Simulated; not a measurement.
ZrOs: single-point calculation

ZrOs (Pm-3m, 2 atoms in the cell), computed with DFT PBEsol, scalar-relativistic, plane waves, PAW, no spin polarisation.

It belongs to a series of runs on one base structure; here: volume 16.902 Å³/atom.

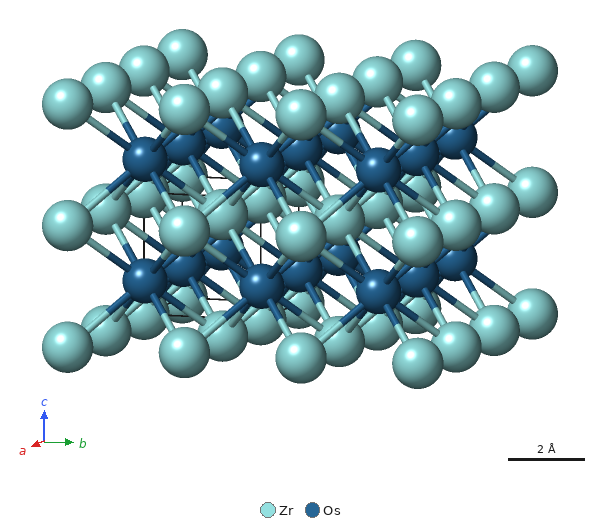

**Figure 1.** The input geometry (ball-and-stick view of the cell of the calculation, repeated 3 × 3 × 2, seen slightly off an axis).

## Input file
```yaml
crystal:
  lattice:
    - [3.2333590572, 0.0, 0.0]
    - [0.0, 3.2333590572, 0.0]
    - [0.0, 0.0, 3.2333590572]
  atoms:
    - { symbol: Zr, position: [0.0, 0.0, 0.0] }
    - { symbol: Os, position: [0.5, 0.5, 0.5] }
basis:
  ecutwfc: 420
  ecutrho_ratio: 4
kpoints:
  mp_grid: { grid: [10, 10, 10] }
hamiltonian:
  xc: pbesol
scf:
  occupations: { method: gaussian, width: 0.05 }
output:
  forces: true
  stress: true
  eigenvalues: true
```

Launched with:
```bash
dft run input.yaml --threads 8 --pin off --max-ram 15360MiB --backend cpu --events-out ev --progress --plain --runs-dir out
```

## The program's output
```
Engine: dft, x86_64-unknown-linux-gnu
Pseudopotentials: kind: paw
Pseudopotential: Zr, paw, valence charge 12, recommended cutoff 420 eV (normal), Zr.paw
Pseudopotential: Os, paw, valence charge 16, recommended cutoff 420 eV (normal), Os.paw
Functional definition: PBEsol
  exchange = pbesol_x
  correlation = pbesol_c
Crystal: 2 atoms, lattice volume = 33.804 Å³
Basis set: ecut = 420 eV, 691 PW (Γ), exchange–correlation on 48×48×48 points (8 copies of the dense FFT grid, shifted against one another)
Bands: 18, of which v1, the nominal top of the filled ones, is band 14 counted from 1 (13 counted from 0)
Symmetry: 48 space group operations
Space group: Pm-3m (ITA 221), of the structure as read, at distance tolerance 3.2e-5 Å
k-points: 56 of 1000
Non-local potential: Zr, projectors of the file, l = 0: 3, l = 1: 2, l = 2: 2, l = 3: 2
Non-local potential: Os, projectors of the file, l = 0: 3, l = 1: 2, l = 2: 2, l = 3: 1
PAW form: soft (Blöchl's): semilocal exchange-correlation on the pseudo side does not see the compensation charge
PAW frozen core: Zr, regenerated for the run's functional, and the local potential with it (the file was generated under x = pbe(κ = 0.804, μ = 0.2195149727645171), c = pbe(β = 0.06672455060314922))
PAW frozen core: Os, regenerated for the run's functional, and the local potential with it (the file was generated under x = pbe(κ = 0.804, μ = 0.2195149727645171), c = pbe(β = 0.06672455060314922))
PAW one-centre angular grid: Zr, 590 points (default); XC on 64 Gauss nodes
PAW one-centre angular grid: Os, 590 points (default); XC on 64 Gauss nodes
Initial density: superposition of atomic densities (neutral atoms: chi_scale 0, normalization atom), corrected by the library's trained network
Initial wavefunctions: pseudopotential atomic-orbital guess
Functional: x = pbesol(κ = 0.804, μ = 0.12345679012345678), c = pbesol(β = 0.046)
SCF iter   1: F=—  HF=-15380.750423 eV  |F-HF|=—  |Δ(HF+E_count)|=         —  Δρ=2.69e-3  dr2=5.86e-4  ethr=1.77e-3  ⟨swp⟩=4.1  Hψ=4105  notcnv=0
preconditioner: auto → none  [insulator: Δε(μ)=0.158 eV  Ē_g=13.203 eV  σ=0.050 eV  W_gap=0.75  n_scr=6 (ndim 8)  ℏωp=27.1 eV  f_vac=0.000  D(μ)=0.22/eV (n_scr^D=0)  ε∞_Penn≈5.2]
SCF iter   2: F=—  HF=-15380.751126 eV  |F-HF|=—  |Δ(HF+E_count)|=   7.03e-4  Δρ=1.33e-3  dr2=1.22e-4  ethr=2.09e-6  ⟨swp⟩=2.9  Hψ=2203  notcnv=0
SCF iter   3: F=—  HF=-15380.751181 eV  |F-HF|=—  |Δ(HF+E_count)|=   5.51e-5  Δρ=1.45e-4  dr2=2.75e-6  ethr=4.37e-7  ⟨swp⟩=1.0  Hψ=1005  notcnv=0
SCF iter   4: F=—  HF=-15380.751185 eV  |F-HF|=—  |Δ(HF+E_count)|=   3.96e-6  Δρ=1.25e-5  dr2=2.03e-8  ethr=9.83e-9  ⟨swp⟩=2.0  Hψ=1722  notcnv=0
iter 5 did not close the SCF: its close was put off for the readings that it lacked (scf_convergence_deferred on its scf_iter line)
SCF iter   5: F=-15380.751185 eV  HF=-15380.751185 eV  |F-HF|=1.40e-10  |Δ(HF+E_count)|=   1.30e-9  Δρ=2.07e-6  dr2=5.99e-10  ethr=7.24e-11  ⟨swp⟩=2.6  Hψ=1757  notcnv=0
SCF iter   6: F=-15380.751185 eV  HF=-15380.751185 eV  |F-HF|=3.64e-12  |Δ(HF+E_count)|=  1.22e-10  Δρ=3.48e-7  dr2=9.43e-12  ethr=2.14e-12  ⟨swp⟩=1.1  Hψ=3078  notcnv=0
SCF 1 converged in 6 iterations: F = -15380.751185 eV  dr2 = 9.43e-12
  greatest PAW one-centre occupation: 1.000 electrons in one spin orbital (limit 2), on the Os atom at site 1 (counted from 0), in its partial waves of l = 0
```

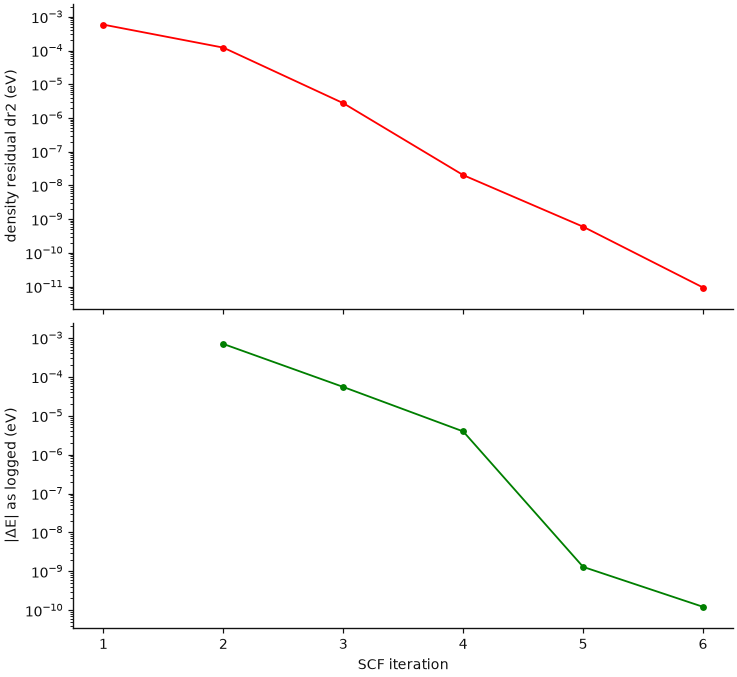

**Figure 2.** Convergence of the self-consistent field: density residual dr2 and size of the energy change against the SCF iteration. The residual falls at every step.

```
SCF converged after 6 iterations
Free energy (F): -15380.751185 eV
Harris-Foulkes:  -15380.751185 eV  (|F-HF|=3.64e-12)
Internal energy: -15380.750914 eV  (E = F + TS)
E sigma→0 (E₀):  -15380.751049 eV
Entropy (-TS):   -0.000271 eV (-0.136 meV/atom)
Fermi energy:    20.319294 eV
--- Per-component energies (eV) ---
  E_band       = -169.283248
  E_kinetic    = 900.523280
  E_local      = -1505.024857  (includes V_loc(G=0)·N_el)
  E_nonlocal   = 81.998659
  E_hartree    = 561.736756
  E_xc         = -427.528507
  E_vxc        = -476.498897  (∫ρ·V_xc dr)
  E_paw        = -11780.002556  (= ΣΔE_a)
  E_vpaw       = -293.754863  (= ΣTr[D̂ρ^β])
  E_aug_tail   = -0.000053  (compensation charges beyond the density's cutoff)
  E_ewald      = -3212.867289
  E_core_change = 0.413653  (= ΣΔE_core)
  E_smearing   = -0.000271  (= −TS)
  E_closure    = 0.000000  (closes the sum)
  Σ components = -15380.751185   (vs F -15380.751185, Δ=0.00e0)
--- Forces (eV/Å), atoms counted from 1 ---
  atom   1  Zr    -0.00000000     0.00000000     0.00000000
  atom   2  Os     0.00000000    -0.00000000     0.00000000
  max |Σ_I F_I| component: 6.05e-29 eV/Å
--- Stress (GPa, compression-positive) ---
        2.770021      -0.000000       0.000000
        0.000000       2.770021       0.000000
        0.000000       0.000000       2.770021
  P = ⅓ Tr σ = 2.7700 GPa (27.700 kbar)
--- Band table (eV; the first three rows and the last of 56) ---
  k-point 0: bands = ["-65.5867", "-28.1968", "-24.9896", "-24.9896", "-24.9896", "-6.0815", "-6.0815", "-6.0815", "12.2458", "14.9461", "14.9461", "18.7104", "18.7104", "18.7104", "22.5484", "22.5484", "25.7504", "25.7504"]
  k-point 1: bands = ["-65.5864", "-28.1953", "-24.9942", "-24.9886", "-24.9886", "-6.1405", "-6.0802", "-6.0802", "12.4734", "15.0508", "15.1302", "18.6841", "18.6841", "18.7806", "22.2478", "22.6494", "24.8718", "24.8718"]
  k-point 2: bands = ["-65.5857", "-28.1913", "-25.0060", "-24.9861", "-24.9861", "-6.2922", "-6.0768", "-6.0768", "13.1193", "15.3571", "15.6231", "18.6308", "18.6308", "18.9782", "21.4718", "22.8516", "23.5254", "23.5254"]
  k-point 55: bands = ["-65.5787", "-28.0594", "-25.0614", "-25.0614", "-25.0614", "-6.5318", "-6.5318", "-6.5318", "17.4191", "17.4191", "17.4191", "18.1352", "18.1352", "18.1352", "20.9838", "20.9838", "24.4033", "25.8034"]
```

## Summary

```tsv
quantity	value
outcome	converged
space group (tolerance 0.01 Å)	Pm-3m (221)
electrons treated	28
free energy	−15380.7512 eV
Fermi energy	20.319 eV
gap on the k-point mesh	none (metallic)
pressure	2.77 GPa
largest force (length of the vector)	under 0.001 eV/Å
hardware	8 threads of Intel Xeon (Granite Rapids), 32 GiB of memory available, shared host
peak memory	0.43 GiB
```

## Notes

Spin–orbit coupling is left out, which matters for Os.

Timing: the PBEsol single point behind this (2 atoms in its input) took 0.34 s (wall time) on 8 threads of Intel Xeon 6975P-C (Granite Rapids). The machine was shared, so the time is rough. The program was a development build.
